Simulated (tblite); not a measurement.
**C2H8ClNSi: single-point calculation**

System: C2H8ClNSi.
Method: IPEA1-xTB, R-SCC, GB solvent (tblite 0.8.0).

The geometry: force field.

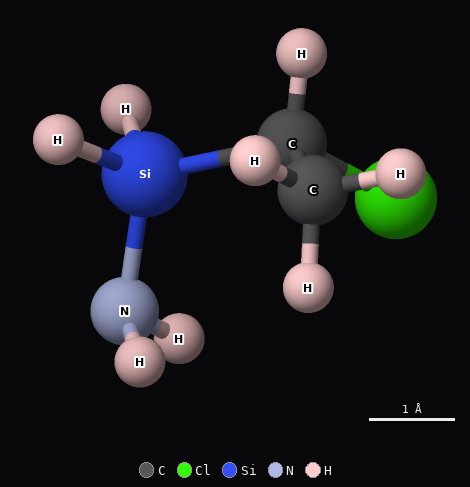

**Figure 1.** The structure (ball-and-stick view, seen at a tilt). Bond lengths as drawn: C–C 1.46 Å, C–Cl 1.80 Å, C–H 1.07 to 1.15 Å, C–Si 1.93 Å, H–N 1.00 to 1.08 Å, H–Si 1.43 to 1.54 Å and N–Si 1.66 Å.

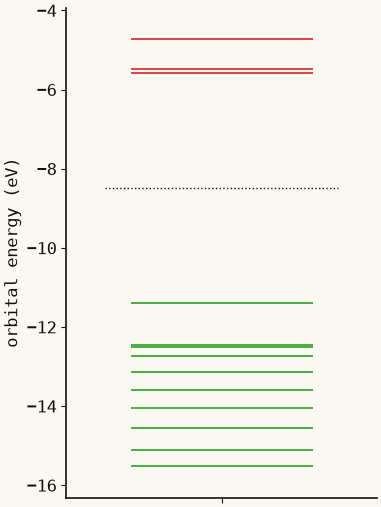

**Figure 2.** Orbital energies near the frontier; the dotted line parts filled from empty levels, and levels within 0.02 eV of each other stand side by side. Highest filled −11.41 eV, lowest empty −5.59 eV, 5.82 eV apart.

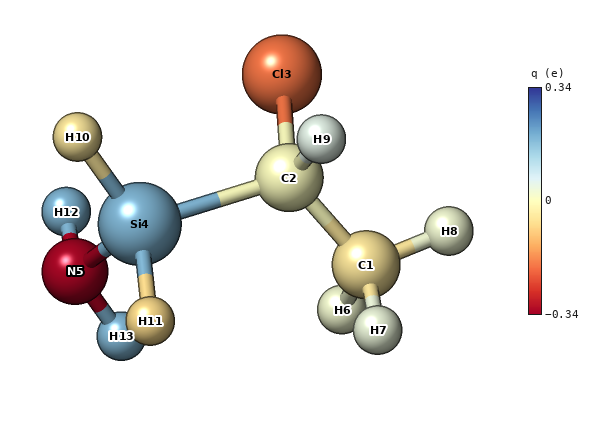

**Figure 3.** Mulliken charges, as the colour of each atom (ball-and-stick view, seen at a tilt; atoms are numbered from 1 in the order of the input). By element: C −0.05 to 0.00, Cl −0.19, Si +0.19, N −0.33 and H −0.07 to +0.18 e.

The input that produced these results follows, with the program's output.

Input (xtb_job.py):
```python
import json
import numpy as np
from tblite.interface import Calculator
from tblite.interface import symbols_to_numbers

symbols = list(map(str, np.loadtxt("input.xyz", skiprows=2, usecols=0, dtype=str, ndmin=1)))
numbers = np.array(symbols_to_numbers(symbols))
positions = np.loadtxt("input.xyz", skiprows=2, usecols=(1, 2, 3), ndmin=2) / 0.529177210903

calc = Calculator("IPEA1-xTB", numbers, positions, charge=0, uhf=0)
calc.add("gb-solvation", 1.5, "p16")
result = calc.singlepoint()

print(f"Energy: {result.get('energy') * 27.211386:.8f} eV")
eps = np.atleast_2d(result.get("orbital-energies")) * 27.211386
occ = np.atleast_2d(result.get("orbital-occupations"))
filled = occ.sum(axis=0) if eps.shape[0] == 1 else occ[0]
homo = np.nonzero(filled > 0.5)[0].max()
print("  MO   occupation   energy/eV")
for i in range(max(0, homo - 4), min(eps.shape[1], homo + 5)):
    print(f"{i + 1:4d} {filled[i]:10.4f} {eps[0, i]:12.4f}")
mu = result.get("dipole") * 2.541746
print(f"|mu|: {np.linalg.norm(mu):.4f} D, components " + " ".join(f"{c:.4f}" for c in mu))
q = result.get("charges")
print("Charges:", " ".join(f"{s}{i + 1}={c:+.4f}" for i, (s, c) in enumerate(zip(symbols, q))))
out = {k: np.asarray(result.get(k)).tolist() for k in ("energy", "gradient", "charges", "dipole", "orbital-energies", "orbital-occupations")}
out.update(symbols=symbols, positions=(positions * 0.529177210903).tolist())
json.dump(out, open("results.json", "w"))
```

File input.xyz:
```
13
start geometry
C     -1.599500     0.090700    -0.302100
C     -0.383400    -0.657400    -0.619900
Cl     0.246600    -0.109000    -2.213100
Si     1.061100    -0.510300     0.648200
N      1.676700     1.027300     0.733400
H     -1.452900     1.227300    -0.233600
H     -2.069100    -0.188600     0.635700
H     -2.359100     0.006800    -1.106400
H     -0.639500    -1.692700    -0.701800
H      2.097800    -1.448300     0.365000
H      0.444600    -0.824700     2.019100
H      2.088900     1.289400    -0.138000
H      0.908300     1.754600     0.928300
```

Command:
```bash
python xtb_job.py
```

The program's output:
```
------------------------------------------------------------
  cycle        total energy    energy error   density error
------------------------------------------------------------
      1     -19.27145066335  -1.9500344E+01   4.9212926E-01
      2     -19.42689998895  -1.5544933E-01   2.5871189E-01
      3     -19.42057617376   6.3238152E-03   1.3345222E-01
      4     -19.44832759228  -2.7751419E-02   1.2314560E-02
      5     -19.44893320314  -6.0561086E-04   4.9194205E-03
      6     -19.44907447022  -1.4126709E-04   1.5567976E-03
      7     -19.44908260611  -8.1358893E-06   4.7980864E-04
      8     -19.44908359236  -9.8624922E-07   1.3461605E-04
      9     -19.44908359650  -4.1408121E-09   8.0248456E-05
     10     -19.44908361784  -2.1341243E-08   1.5711585E-05
------------------------------------------------------------

 total:                                   0.021 sec
Energy: -529.23652167 eV
  MO   occupation   energy/eV
  12     2.0000     -13.1396
  13     2.0000     -12.7380
  14     2.0000     -12.5145
  15     2.0000     -12.4619
  16     2.0000     -11.4057
  17     0.0000      -5.5911
  18     0.0000      -5.4922
  19     0.0000      -4.7276
  20     0.0000      -4.0528
|mu|: 2.0247 D, components -1.4637 0.9258 1.0488
Charges: C1=-0.0500 C2=+0.0015 Cl3=-0.1920 Si4=+0.1851 N5=-0.3273 H6=+0.0213 H7=+0.0346 H8=+0.0264 H9=+0.0511 H10=-0.0454 H11=-0.0694 H12=+0.1833 H13=+0.1808
```

Results in brief:

- outcome: converged
- total energy: −19.449084 hartree
- basis functions: 49
- largest force: 4.400 eV/Å
- HOMO: −11.41 eV
- LUMO: −5.59 eV
- dipole moment: 2.02 D
- hardware: 1 thread of Intel Xeon @ 2.50GHz (Skylake/Cascade Lake), 189 GiB of memory available, shared host
- peak memory: 0.067 GiB

Notes:

Settings chosen away from the usual ones: epsilon.

Timing: the tblite run behind this (13 atoms in its input) needed 0.31 s on one thread of Intel Xeon at 2.5 GHz (Skylake/Cascade Lake). The machine was shared with other jobs.
